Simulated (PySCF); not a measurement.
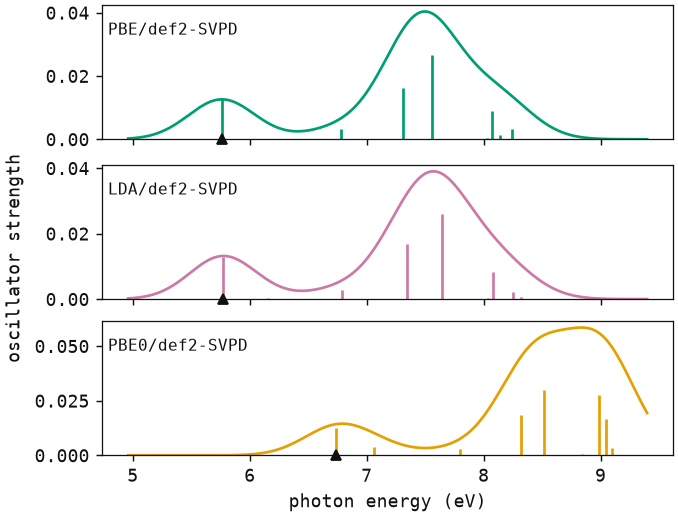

Vertical TDDFT spectra of C₃H₆O (oxetane), SMILES C1COC1 at one geometry and several levels (PySCF 2.14.0, at a PBE0-D3(BJ)/def2-SVP geometry (no frequency check)); sticks with Gaussians of 1/e half-width 0.40 eV, the triangle marks S1, which has the same leading orbital pair at all these levels. Only the lowest states were computed, so the high end is incomplete.

How far does S1 move with the level of theory?

Answer. From lowest to highest: PBE/def2-SVPD 5.76 eV, LDA/def2-SVPD 5.77 eV, PBE0/def2-SVPD 6.74 eV; a spread of 0.98 eV.

Caveats, for all or some of the runs: core orbitals are frozen in the response; states above the negative HOMO energy depend on the basis.

Run times: 3 timed runs behind this (inputs of 10 atoms) needed 12 to 20 s of wall time each, on one thread of Intel Xeon Platinum 8375C. The hosts were shared, so the times are rough.
